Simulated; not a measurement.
# A GaAs/AlAs heterostructure: alignment and tunnelling, part 3 of 4

Aim: the band alignment of GaAs/AlAs and what a thin layer of the second crystal passes. The lead is GaAs zinc blende(111) and the layer set into it AlAs zinc blende(111), on a common net of side 4.066 Å (+0.0 % and +0.4 % against typed lattice constants near PBE's). Layer spacings come from each crystal relaxed along the normal on that net, and the joins take bond lengths estimated from both crystals. The first steps treat the bulk crystals alone. A measured valence offset exists (0.57 eV, GaAs higher) and is compared at the end.

PBE DFT, plane waves, PAW files (the session's first sound run).

So far, slowest decay in the lead, at its filling level (Å⁻¹): step 6 (transmission through the layer, stack GaAs 12 / AlAs 2 …) 0.0088.

**7. T(E) of the stack, stack GaAs 12 / AlAs 4, barrier thickness 6.6 Å**

Level of this step: PBE DFT, plane waves, PAW files; ballistic transmission by layer matching, the first crystal as both leads.

System of this step: GaAs (12) / AlAs (4). The cell holds 16 atoms: 8 As, 6 Ga and 2 Al. Its edges and angles: a = 4.066 Å, b = 4.066 Å, c = 26.571 Å, α = 85.6°, β = 94.4°, γ = 120.0°. Regions: 0: GaAs, 12 atoms (6 As and 6 Ga); 1: AlAs, 4 atoms (2 As and 2 Al). The structure's axis is c.

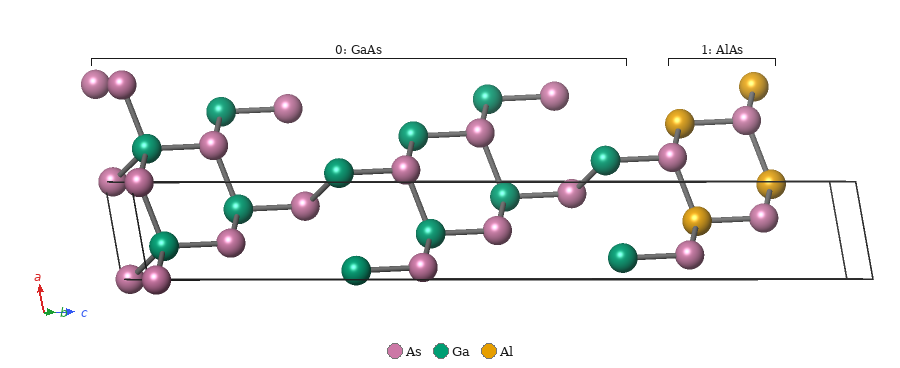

The cell of this step (arsenic pink, gallium teal, aluminium orange). Bonds to atoms that aren't drawn are left out. 2×1×1 cells are drawn. Some periodic images of atoms are drawn too.

A thicker layer on the same net, with the same lead.

input.yaml reads:

```yaml
crystal:
  lattice:
    - [4.066, 0.0, 0.0]
    - [-2.033, 3.5212592918, 0.0]
    - [-2.033, 1.1737530973, 26.4667438408]
  atoms:
    - { symbol: As, position: [0.0, 0.0, 0.0] }
    - { symbol: Ga, position: [0.343710821, 0.656289179, 0.031132463] }
    - { symbol: As, position: [0.3750360147, 0.6249639853, 0.1251080442] }
    - { symbol: Ga, position: [0.7187468357, 0.2812531643, 0.1562405072] }
    - { symbol: As, position: [0.7500720295, 0.2499279705, 0.2502160885] }
    - { symbol: Ga, position: [0.0937828505, -0.0937828505, 0.2813485515] }
    - { symbol: As, position: [0.1251080442, -0.1251080442, 0.3753241327] }
    - { symbol: Ga, position: [0.4688188652, 0.5311811348, 0.4064565957] }
    - { symbol: As, position: [0.500144059, 0.499855941, 0.5004321769] }
    - { symbol: Ga, position: [0.84385488, 0.15614512, 0.5315646399] }
    - { symbol: As, position: [0.8751800737, 0.1248199263, 0.6255402212] }
    - { symbol: Ga, position: [0.2188908947, -0.2188908947, 0.6566726842] }
    - { symbol: As, position: [0.2502382994, -0.2502382994, 0.7507148981] }
    - { symbol: Al, position: [0.5938865838, 0.4061134162, 0.7816597515] }
    - { symbol: As, position: [0.6251302551, 0.3748697449, 0.8753907654] }
    - { symbol: Al, position: [0.9687785396, 0.0312214604, 0.9063356188] }
kpoints:
  mp_grid: { grid: [8, 8, 1] }
scf:
  occupations: { method: fermi_dirac, width: 0.02585 }
  max_iter: 120
hamiltonian:
  xc: pbe
output:
  eigenvalues: true
  transmission:
    leads: [[5, 7]]
    kpoints: [[0.0, 0.0]]
    e_range: [-1.57, 2.03]
    de: 0.04
  write_potential: true
  write_density: true
  volumetric_format: npy
  elf: true
```

On the command line:

```sh
$ dft run input.yaml --threads 4 --pin off --max-ram 16384MiB --backend cpu --events-out ev --progress --plain --runs-dir out
```

Numbers of over 12 decimals in the logs are rounded to 6 here.

Log:

```text
[...]
Crystal: 16 atoms, lattice volume = 378.936 Å³
Basis set: ecut = 420 eV, 7391 PW (Γ)
Bands: 123, of which v1, the nominal top of the filled ones, is band 102 counted from 1 (101 counted from 0)
Symmetry: 2 space group operations
k-points: 21 of 64 (time reversal used)
[...]
SCF iter   1: F=—  HF=-62628.374133 eV  |F-HF|=—  |Δ(HF+E_count)|=         —  Δρ=1.83e-3  dr2=3.14e-2  ethr=1.77e-3  ⟨swp⟩=6.0  Hψ=9328  notcnv=0  defer=32
[...]
SCF iter   9: F=-62628.362247 eV  HF=-62628.362247 eV  |F-HF|=8.88e-10  |Δ(HF+E_count)|=   3.33e-7  Δρ=2.88e-6  dr2=4.33e-8  ethr=4.90e-11  ⟨swp⟩=7.9  Hψ=9018  notcnv=0
SCF 1 converged in 9 iterations: F = -62628.362247 eV  dr2 = 4.33e-8
[...]
transmission: 5 of 34 steps passed
transmission: 13 of 34 steps passed
[...]
transmission: 34 of 34 steps passed
SCF converged after 9 iterations
Free energy (F): -62628.362247 eV
[...]
Internal energy: -62628.362240 eV  (E = F + TS)
E sigma→0 (E₀):  -62628.362244 eV
Entropy (-TS):   -0.000007 eV (-0.000 meV/atom)
Fermi energy:    7.408874 eV
[...]
--- Band table (eV; the first three rows and the last of 21) ---
  k-point 0: bands = [... 98 lower, 6.9991, 7.1616, 7.1887, 7.1887, 7.6069, 8.1295, 8.2391, 8.3606, ... 17 higher]
  k-point 1: bands = [... 98 lower, 6.6498, 6.8332, 6.9485, 7.0122, 8.8286, 9.1104, 9.1715, 9.2738, ... 17 higher]
  k-point 2: bands = [... 98 lower, 6.2718, 6.4062, 6.4240, 6.6145, 8.7257, 9.2745, 9.3702, 9.3799, ... 17 higher]
  k-point 20: bands = [... 98 lower, 5.8282, 5.8820, 6.1456, 6.1562, 8.2612, 8.6049, 8.9245, 8.9515, ... 17 higher]
--- Transmission ---
  basis      : 121 plane waves across, 34 finite elements along
  points     : 1, as listed
[...]
channels       : 0.000000e0 a spin
[...]
slowest decay  : 0.0055 /Å at (0.0000, 0.0000)
  junction   : crystal 0 to crystal 0, 12.41 to 35.57 Å
    transmission   : 0.000000e0 a spin
[...]
```

It took 32 s on 4 threads of Arm Neoverse V2, shared host; peak memory 1.6 GiB; 2.1 min of CPU time.

Numbers from this step:

```yaml
free_energy: -62628.3622 eV
fermi_energy: 7.409 eV
potential_step_in_the_lower_lead: 2 meV
```

One spin. Transmission, mean over the listed wavevectors against energy, zero at the Fermi level:

| energy (eV) | transmission, mean over the listed wavevectors |
| --- | --- |
| -1.4900 | 0.837 |
| -1.2500 | 0.820 |
| -1.0900 | 2.81 |
| -1.0100 | 2.71 |
| -0.7700 | 1.95 |
| -0.4900 | 1.22 |
| -0.2500 | 0.864 |
| -0.0100 | 0 |
| 0.2300 | 0.710 |
| 0.5100 | 0.741 |
| 0.7100 | 0.780 |
| 0.7500 | 0.758 |
| 0.9900 | 0.563 |
| 1.2300 | 0.117 |
| 1.5100 | 0 |
| 1.7500 | 0 |
| 1.9900 | 0 |

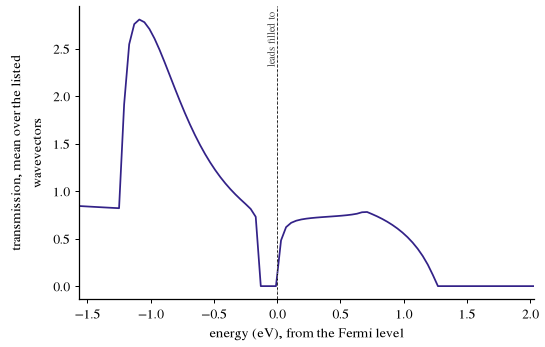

Transmission, mean over the listed wavevectors against energy.

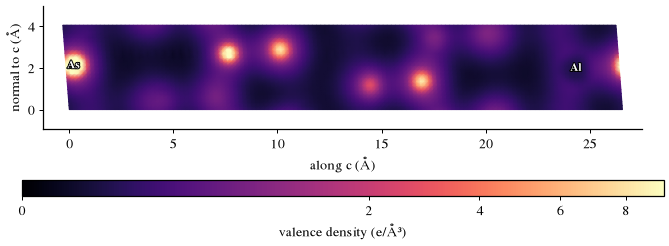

Valence density in the ca plane at fractional y = 0.000, with atoms of As and Al within 0.2 Å of it. It is the smooth field of the valence electrons, not physical close to the nuclei. The map starts off the cell's origin, so that atoms lie inside it. The colour scale is stretched toward low values.

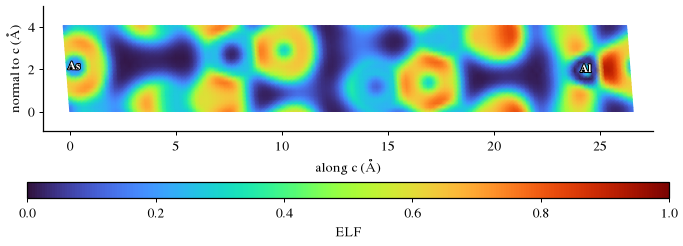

ELF in the ca plane at fractional y = 0.000, with atoms of As and Al within 0.2 Å of it. It is the smooth field of the valence electrons, not physical close to the nuclei. The map starts off the cell's origin, so that atoms lie inside it.

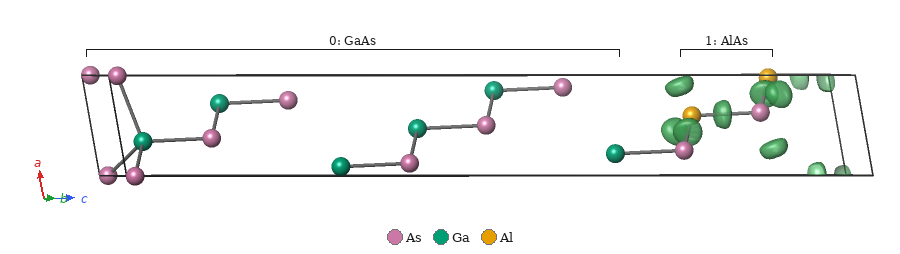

Surface of ELF = 0.84. Bonds to atoms that aren't drawn are left out.

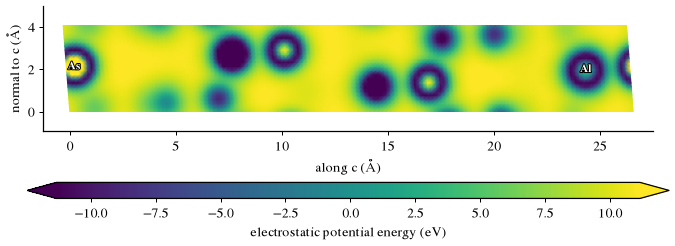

Electrostatic potential energy in the ca plane at fractional y = 0.000, with atoms of As and Al within 0.2 Å of it. With pseudopotentials it is smooth inside the atoms' cores, unlike the true potential. The map starts off the cell's origin, so that atoms lie inside it.

At the listed wavevectors the lead's channels close after -0.17 eV and open again at +0.03 eV (grid energies). At +0.23 eV, 0.2 eV over the upper of these grid energies, the mean transmission is 0.71, and at -0.37 eV it is 1.0. In the worse lead the potential repeats within 2 meV, which the program lets pass.

**8. T(E) of the stack, stack GaAs 12 / AlAs 6, barrier thickness 9.9 Å**

System of this step: GaAs (12) / AlAs (6). The cell holds 18 atoms: 9 As, 6 Ga and 3 Al. Its edges and angles: a = 4.066 Å, b = 4.066 Å, c = 29.767 Å, α = 90.0°, β = 90.0°, γ = 120.0°. Regions: 0: GaAs, 12 atoms (6 As and 6 Ga); 1: AlAs, 6 atoms (3 As and 3 Al). The structure's axis is c.

A thicker layer on the same net, with the same lead.

input.yaml reads:

```yaml
crystal:
  lattice:
    - [4.066, 0.0, 0.0]
    - [-2.033, 3.5212592918, 0.0]
    - [0.0, 0.0, 29.7665080835]
  atoms:
    - { symbol: As, position: [0.0, 0.0, 0.0] }
    - { symbol: Ga, position: [0.3333333333, 0.6666666667, 0.0276812759] }
    - { symbol: As, position: [0.3333333333, 0.6666666667, 0.1112392004] }
    - { symbol: Ga, position: [0.6666666667, 0.3333333333, 0.1389204764] }
    - { symbol: As, position: [0.6666666667, 0.3333333333, 0.2224784009] }
    - { symbol: Ga, position: [0.0, 0.0, 0.2501596768] }
    - { symbol: As, position: [0.0, 0.0, 0.3337176013] }
    - { symbol: Ga, position: [0.3333333333, 0.6666666667, 0.3613988773] }
    - { symbol: As, position: [0.3333333333, 0.6666666667, 0.4449568018] }
    - { symbol: Ga, position: [0.6666666667, 0.3333333333, 0.4726380777] }
    - { symbol: As, position: [0.6666666667, 0.3333333333, 0.5561960022] }
    - { symbol: Ga, position: [0.0, 0.0, 0.5838772781] }
    - { symbol: As, position: [0.0, 0.0, 0.6674944488] }
    - { symbol: Al, position: [0.3333333333, 0.6666666667, 0.6950089125] }
    - { symbol: As, position: [0.3333333333, 0.6666666667, 0.7783493812] }
    - { symbol: Al, position: [0.6666666667, 0.3333333333, 0.805863845] }
    - { symbol: As, position: [0.6666666667, 0.3333333333, 0.8892043136] }
    - { symbol: Al, position: [0.0, 0.0, 0.9167187774] }
kpoints:
  mp_grid: { grid: [8, 8, 1] }
scf:
  occupations: { method: fermi_dirac, width: 0.02585 }
  max_iter: 120
hamiltonian:
  xc: pbe
output:
  eigenvalues: true
  transmission:
    leads: [[5, 7]]
    kpoints: [[0.0, 0.0]]
    e_range: [-1.57, 2.03]
    de: 0.04
  write_potential: true
  write_density: true
  volumetric_format: npy
```

Log:

```text
[...]
Crystal: 18 atoms, lattice volume = 426.180 Å³
Basis set: ecut = 420 eV, 8343 PW (Γ)
Bands: 134, of which v1, the nominal top of the filled ones, is band 111 counted from 1 (110 counted from 0)
Symmetry: 6 space group operations
[...]
k-points: 10 of 64 (time reversal used)
[...]
k-point 2: bands = [... 107 lower, 6.1964, 6.3477, 6.3525, 6.5112, 8.6476, 9.1062, 9.2502, 9.2798, ... 19 higher]
  k-point 9: bands = [... 107 lower, 5.3663, 5.4021, 5.4316, 5.4437, 9.0874, 9.5775, 9.6278, 9.7591, ... 19 higher]
--- Transmission ---
  basis      : 121 plane waves across, 38 finite elements along
  points     : 1, as listed
[...]
channels       : 1.000000e0 a spin
[...]
junction   : crystal 0 to crystal 0, 12.41 to 38.87 Å
    transmission   : 1.690737e-1 a spin
[...]
[key lines of the parts left out:]
SCF converged after 9 iterations
Free energy (F): -68022.978159 eV
Fermi energy:    7.341487 eV
```

The job ended after 22 s (4 threads; peak memory 1.5 GiB; 85 s of CPU time).

One spin. The transmission, mean over the listed wavevectors by energy, zero at the Fermi level:

| energy (eV) | transmission, mean over the listed wavevectors |
| --- | --- |
| -1.410 | 0.783 |
| -1.210 | 2.07 |
| -1.010 | 2.43 |
| -0.930 | 2.66 |
| -0.810 | 2.11 |
| -0.610 | 0.886 |
| -0.410 | 0.640 |
| -0.210 | 0.536 |
| -0.010 | 0.169 |
| 0.190 | 0.462 |
| 0.390 | 0.489 |
| 0.590 | 0.522 |
| 0.670 | 0.565 |
| 0.790 | 0.480 |
| 0.990 | 0.321 |
| 1.190 | 0.0825 |
| 1.390 | 0 |
| 1.590 | 0 |
| 1.790 | 0 |
| 1.990 | 0 |

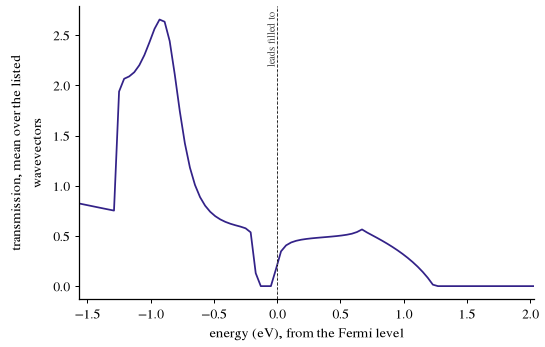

Transmission, mean over the listed wavevectors, plotted against energy.

At the listed wavevectors the lead's channels close after -0.17 eV and open again at -0.01 eV (grid energies). At +0.19 eV, 0.2 eV over the upper of these grid energies, the mean transmission is 0.46, and at -0.37 eV it is 0.62. In the worse lead the potential repeats within 1.7 meV, which the program lets pass.

**9. Transmission through the layer, stack GaAs 12 / AlAs 8, barrier thickness 13.2 Å**

System of this step: GaAs (12) / AlAs (8). The cell holds 20 atoms: 10 As, 6 Ga and 4 Al. Cell: a = 4.066 Å, b = 4.066 Å, c = 33.149 Å, α = 93.5°, β = 86.5°, γ = 120.0°. Regions: 0: GaAs, 12 atoms (6 As and 6 Ga); 1: AlAs, 8 atoms (4 As and 4 Al). The structure's axis is c.

A thicker layer on the same net, with the same lead.

input.yaml reads:

```yaml
crystal:
  lattice:
    - [4.066, 0.0, 0.0]
    - [-2.033, 3.5212592918, 0.0]
    - [2.033, -1.1737530973, 33.0662723262]
  atoms:
    - { symbol: As, position: [0.0, 0.0, 0.0] }
    - { symbol: Ga, position: [0.3250270355, 0.6749729645, 0.0249188936] }
    - { symbol: As, position: [0.2999538772, 0.7000461228, 0.1001383684] }
    - { symbol: Ga, position: [0.6249809127, 0.3750190873, 0.125057262] }
    - { symbol: As, position: [0.5999077544, 0.4000922456, 0.2002767368] }
    - { symbol: Ga, position: [-0.0750652101, 0.0750652101, 0.2251956304] }
    - { symbol: As, position: [-0.1001383684, 0.1001383684, 0.3004151051] }
    - { symbol: Ga, position: [0.2248886671, 0.7751113329, 0.3253339988] }
    - { symbol: As, position: [0.1998155088, 0.8001844912, 0.4005534735] }
    - { symbol: Ga, position: [0.5248425443, 0.4751574557, 0.4254723672] }
    - { symbol: As, position: [0.499769386, 0.500230614, 0.5006918419] }
    - { symbol: Ga, position: [-0.1752035785, 0.1752035785, 0.5256107356] }
    - { symbol: As, position: [-0.2002945147, 0.2002945147, 0.6008835441] }
    - { symbol: Al, position: [0.1247825759, 0.8752174241, 0.6256522722] }
    - { symbol: As, position: [0.0997746695, 0.9002253305, 0.7006759915] }
    - { symbol: Al, position: [0.4248517601, 0.5751482399, 0.7254447196] }
    - { symbol: As, position: [0.3998438537, 0.6001561463, 0.8004684389] }
    - { symbol: Al, position: [-0.2750790557, 0.2750790557, 0.825237167] }
    - { symbol: As, position: [-0.3000869621, 0.3000869621, 0.9002608863] }
    - { symbol: Al, position: [0.0249901285, 0.9750098715, 0.9250296145] }
kpoints:
  mp_grid: { grid: [8, 8, 1] }
scf:
  occupations: { method: fermi_dirac, width: 0.02585 }
  max_iter: 120
hamiltonian:
  xc: pbe
output:
  eigenvalues: true
  dos: { projected: true, e_range: [-5, 7], de: 0.05 }
  transmission:
    leads: [[5, 7]]
    kpoints: [[0.0, 0.0]]
    e_range: [-1.57, 2.03]
    de: 0.04
  write_potential: true
  write_density: true
  volumetric_format: npy
checkpoint:
  write: b8.run
  compress: false
  write_wavefunctions: false
```

Log:

```text
[...]
Crystal: 20 atoms, lattice volume = 473.424 Å³
Basis set: ecut = 420 eV, 9219 PW (Γ)
Bands: 144, of which v1, the nominal top of the filled ones, is band 120 counted from 1 (119 counted from 0)
Symmetry: 2 space group operations
k-points: 21 of 64 (time reversal used)
[...]
k-point 2: bands = [... 116 lower, 6.1323, 6.2855, 6.2989, 6.4325, 8.5783, 9.0321, 9.1274, 9.1745, ... 20 higher]
  k-point 20: bands = [... 116 lower, 5.7155, 5.7745, 5.9601, 5.9606, 8.1452, 8.3014, 8.6428, 8.7162, ... 20 higher]
--- Transmission ---
  basis      : 121 plane waves across, 42 finite elements along
  points     : 1, as listed
[...]
channels       : 1.000000e0 a spin
[...]
junction   : crystal 0 to crystal 0, 12.41 to 42.17 Å
    transmission   : 1.543255e-1 a spin
[...]
[key lines of the parts left out:]
SCF converged after 9 iterations
Free energy (F): -73417.593847 eV
Fermi energy:    7.286532 eV
```

Wall time 55 s (4 threads); peak memory 2.1 GiB.

At the listed wavevectors the lead's channels close after -0.21 eV and open again at -0.01 eV (grid energies). At +0.19 eV, 0.2 eV over the upper of these grid energies, the mean transmission is 0.28, and at -0.41 eV it is 0.43. In the worse lead the potential repeats within 1.4 meV, which the program lets pass.

**10. The series together**

Times are for 4 threads of Arm Neoverse V2, shared host. The series side by side:

| no. | barrier thickness (Å) | potential step in the lower lead (meV) | time | memory (GiB) |
| --- | --- | --- | --- | --- |
| 1 | 3.3 | 2.3 | 25 s | 1.3 |
| 2 | 6.6 | 2 | 32 s | 1.6 |
| 3 | 9.9 | 1.7 | 22 s | 1.5 |
| 4 | 13.2 | 1.4 | 55 s | 2.1 |

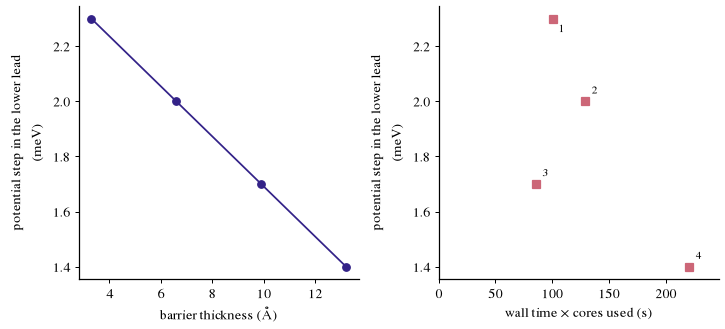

The series as plots; the last panel sets the first result against cost, with the runs numbered as in the table.

The runs together. Transmission, mean over the listed wavevectors against energy, zero at the Fermi level:

| energy (eV) | 3.3 | 6.6 | 9.9 | 13.2 |
| --- | --- | --- | --- | --- |
| -1.490 | 0.937 | 0.837 | 0.804 | 0.855 |
| -1.130 | 2.09 | 2.76 | 2.13 | 2.65 |
| -1.090 | 2.28 | 2.81 | 2.20 | 2.48 |
| -1.010 | 2.43 | 2.71 | 2.43 | 2.12 |
| -0.930 | 2.47 | 2.49 | 2.66 | 2.13 |
| -0.890 | 2.48 | 2.36 | 2.63 | 2.31 |
| -0.490 | 2.25 | 1.22 | 0.697 | 0.452 |
| -0.010 | 0 | 0 | 0.169 | 0.154 |
| 0.510 | 0.951 | 0.741 | 0.504 | 0.308 |
| 0.670 | 0.965 | 0.777 | 0.565 | 0.332 |
| 0.710 | 0.965 | 0.780 | 0.534 | 0.309 |
| 0.990 | 1.08 | 0.563 | 0.321 | 0.163 |
| 1.510 | 0 | 0 | 0 | 0 |
| 1.990 | 0 | 0 | 0 | 0 |

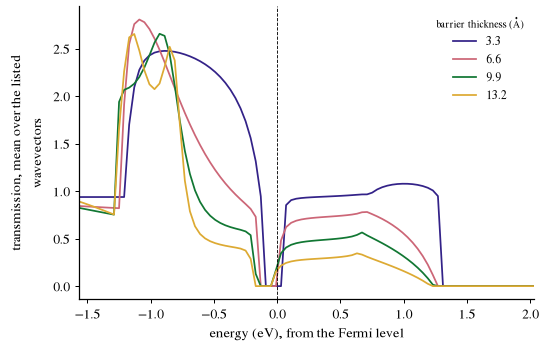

Transmission, mean over the listed wavevectors against energy.

**11. Aligning the bands**

This step: Band offsets by the line-up of averaged potentials, PBE DFT, plane waves, PAW files.

The middles of both crystals in the thickest stack are taken as bulk-like. The averaged potential there ties each bulk run's band edges to one scale.

align.yaml reads:

```yaml
offset:
  left: { bulk: { run: GaAs.run }, window: [5.795, 12.418], period: 3.3112 }
  right: { bulk: { run: AlAs.run }, window: [23.443, 27.842], period: 3.2998 }
  interface: { run: b8.run, axis: 3 }
```

On the command line:

```sh
$ dft align-bands align.yaml -- --threads 4 --pin off
```

Log:

```text
valence offset -0.443 eV, conduction offset +0.892 eV (right less left)
  left: levels by pbe on the potential of pbe; from 5.79 to 12.42 Å its average varies by 0.0008 eV and climbs by +0.0002; the bulk's density to 0.00 %
  right: levels by pbe on the potential of pbe; from 23.44 to 27.84 Å its average varies by 0.0041 eV and climbs by -0.0041; the bulk's density to 0.00 %
  line-up +0.1081 eV
```

The job ended after 0.07 s (4 threads).

This step gave:

- valence-band offset: -0.4434 eV
- conduction-band offset: 0.8922 eV
- line-up of the mean potentials: 0.1081 eV
- climb of the potential across the left window: 1.84e-4 eV
- climb of the potential across the right window: -0.004078 eV

The valence offset is -0.44 eV. Inside the windows the averaged potential varies by 0.0041 eV at most, within the program's limit of 0.03 eV. By hand: the valence edge lies +1.602 eV from the mean potential in the first crystal and +1.051 eV in the second, and the means differ by +0.108 eV across the join, so the offset is (+1.051) − (+1.602) + (+0.108) = -0.443 eV.

**12. The alignment as a diagram**

This step: Band alignment, PBE DFT, plane waves, PAW files.

No new run: the edges on one scale.

The band alignment (eV, zero at the valence edge of the left side):

|  | conduction bottom | valence top |
| --- | --- | --- |
| GaAs (PBE) | 0.14 | 0.00 |
| AlAs (PBE) | 1.04 | -0.44 |

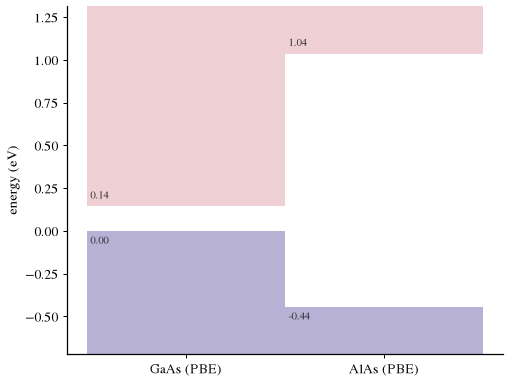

Band alignment. Shaded: valence and conduction bands.

(Continued in part 4 of 4.)

[Logs are printed without paths, hosts, clocks, repeated set-up lines and the standing remarks that a program may print on its own settings, such as how far it seeks lower states.]

[Hosts, paths, dates, database ids (printed as entryN), source tags and the programs' standing remarks are cut or masked in the printed files.]
